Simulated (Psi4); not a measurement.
**[BH4]− (borohydride) at DLPNO-CCSD(T)/3-21G (density fitting, density fitting for correlation, pno convergence loose)**

What is the energy change on altering one bond length of [BH4]− (borohydride) at DLPNO-CCSD(T)/3-21G (density fitting, density fitting for correlation, pno convergence loose)? 

Program for the calculation: Psi4 1.11.

## Step 1: Starting point

[BH4]− has 5 atoms, charge -1, and is taken as a singlet. SMILES: `[BH4-]`. Geometry: relaxed at GFN2-xTB.

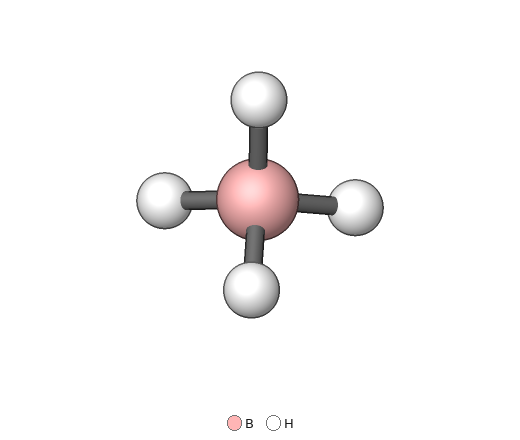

Viewed from a chosen angle; boron pink, hydrogen white.

## Step 2: A single-point energy at DLPNO-CCSD(T)/3-21G (density fitting, density fitting for correlation, pno convergence loose)

Input file input.in:

```
memory 1.6 GB

molecule {
  -1 1
  B      0.00018897     0.00032125    -0.00020787
  H      1.29193016     1.88407584     0.41137448
  H      1.37258367    -1.86797538    -0.12674393
  H     -1.13461046     0.26399474    -2.00945917
  H     -1.53009235    -0.28039756     1.72503649
  units au
  symmetry c1
}

set scf_type df
set freeze_core true
set pno_convergence loose

E = energy("dlpno-ccsd(t)/3-21G")
```

On the command line:

```sh
$ psi4 input.in input.out -n 1
```

input.out:

```text
[...]
  Running in c1 symmetry.
[...]
  Nuclear repulsion =   10.195336367780206
[...]
  Multiplicity = 1
[...]
  Nalpha       = 5
  Nbeta        = 5
[...]
    Number of basis functions: 17
[...]
   @DF-RHF iter   1:   -26.76325957259116   -6.52923e-01   1.52762e-02 DIIS/ADIIS
[...]
    Orbital Energies [Eh]
    ---------------------
    Doubly Occupied:
       1A     -7.220623     2A     -0.434796     3A     -0.170610
       4A     -0.170498     5A     -0.170318
[...]
  @DF-RHF Final Energy:   -26.81272825186979
   => Energetics <=
    Nuclear Repulsion Energy =             10.1953363677802056
    One-Electron Energy =                 -57.6824397801722881
    Two-Electron Energy =                  20.6743751605222883
    Total Energy =                        -26.8127282518697925
[...]
 Multipole Moments:
 ------------------------------------------------------------------------------------
     Multipole            Electronic (a.u.)      Nuclear  (a.u.)        Total (a.u.)
 ------------------------------------------------------------------------------------
 L = 1.  Multiply by 2.5417464519 to convert [e a0] to [Debye]
 Dipole X            :          0.0013444           -0.0003751            0.0009693
 Dipole Y            :          0.0011322           -0.0006301            0.0005021
 Dipole Z            :         -0.0006166            0.0004126           -0.0002041
 Magnitude           :                                                    0.0011106
[...]
   * WARNING: This answer will likely vary from one obtained by a energy('dlpno-mp2') call
                due to lack of a semi-canonical MP2 prescreening step in DLPNO-MP2, as well
[...]
  @LCCSD(T) iter   3:  -0.001450697418 -7.770e-09  9.387e-08        0
[...]
```

It took 3.3 s on 1 thread of Intel Xeon Platinum 8259CL at 2.50GHz (Skylake/Cascade Lake), shared host; peak memory 0.19 GiB.

## Step 3: The distorted shape at the same level

Input file job.in:

```
memory 1600 mb

molecule geom {
  -1 1
  B      0.324015     0.059590    -0.365292
  H      1.007575     1.056430    -0.147492
  H      1.050255    -0.929070    -0.432252
  H     -0.276495     0.199120    -1.428542
  H     -0.809690    -0.148380     0.912850
  symmetry c1
}

set {
  scf_type df
  freeze_core true
  pno_convergence loose
}

energy("dlpno-ccsd(t)/3-21G")
print_variables()
```

On the command line:

```sh
$ psi4 -i job.in -o job.out -n 1
```

job.out:

```text
[...]
  Running in c1 symmetry.
[...]
  Nuclear repulsion =    9.443989445798588
[...]
  Multiplicity = 1
[...]
  Nalpha       = 5
  Nbeta        = 5
[...]
    Number of basis functions: 17
[...]
   @DF-RHF iter   1:   -26.73021320721571   -7.67404e-01   1.34294e-02 ADIIS/DIIS
[...]
    Orbital Energies [Eh]
    ---------------------
    Doubly Occupied:
       1A     -7.281404     2A     -0.435015     3A     -0.196174
       4A     -0.195988     5A     -0.117749
[...]
  @DF-RHF Final Energy:   -26.77519889169929
   => Energetics <=
    Nuclear Repulsion Energy =              9.4439894457985876
    One-Electron Energy =                 -55.9857187858795839
    Two-Electron Energy =                  19.7665304483817081
    Total Energy =                        -26.7751988916992900
[...]
 Multipole Moments:
 ------------------------------------------------------------------------------------
     Multipole            Electronic (a.u.)      Nuclear  (a.u.)        Total (a.u.)
 ------------------------------------------------------------------------------------
 L = 1.  Multiply by 2.5417464519 to convert [e a0] to [Debye]
 Dipole X            :          0.6673182           -0.2433447            0.4239735
 Dipole Y            :          0.1232425           -0.0452012            0.0780413
 Dipole Z            :         -0.7513943            0.2743367           -0.4770576
 Magnitude           :                                                    0.6429836
[...]
   * WARNING: This answer will likely vary from one obtained by a energy('dlpno-mp2') call
                due to lack of a semi-canonical MP2 prescreening step in DLPNO-MP2, as well
[...]
  @LCCSD(T) iter   3:  -0.001898777069 -8.792e-09  1.381e-07        0
[...]
  "DLPNO PNO TRUNCATION ERROR"      =>      -0.000004224029
  "DLPNO SC-LMP2 PAIR ENERGY"       =>       0.000000000000
[...]
```

It took 3.9 s on 1 thread of Intel Xeon Platinum 8259CL at 2.50GHz (Skylake/Cascade Lake), shared host; peak memory 0.19 GiB.

## Step 4: What came out

Level: DLPNO-CCSD(T)/3-21G (density fitting, density fitting for correlation, pno convergence loose), 1 core orbital frozen.

| quantity | value |
| --- | --- |
| first shape: total energy | -26.91073 Eh |
| first shape: HOMO energy (Hartree–Fock orbitals) | -4.63 eV |
| first shape: LUMO energy (Hartree–Fock orbitals) | 15.18 eV |
| first shape: HOMO–LUMO gap (to an unbound level, set by the basis) | 19.82 eV |
| first shape: correlation energy (1 core orbital frozen) | -98.0 mEh |
| first shape: (T) correction | -1.45 mEh |
| first shape: T1 diagnostic | 0.008 |
| distorted shape: total energy | -26.87733 Eh |
| distorted shape: HOMO energy (Hartree–Fock orbitals) | -3.20 eV |
| distorted shape: LUMO energy (Hartree–Fock orbitals) | 12.64 eV |
| distorted shape: HOMO–LUMO gap (to an unbound level, set by the basis) | 15.85 eV |
| distorted shape: correlation energy (1 core orbital frozen) | -102.1 mEh |
| distorted shape: (T) correction | -1.90 mEh |
| distorted shape: T1 diagnostic | 0.013 |
| energy change with the B1–H5 bond stretched from 1.229 to 1.721 Å | 0.909 eV |

With the B1–H5 bond stretched from 1.229 to 1.721 Å the energy rises by 0.91 eV (21.0 kcal/mol). The first shape isn't relaxed at this level, so the change isn't measured from a minimum. The triples (first shape) make up 1.5 % of the correlation energy. The triples (distorted shape) make up 1.9 % of the correlation energy.
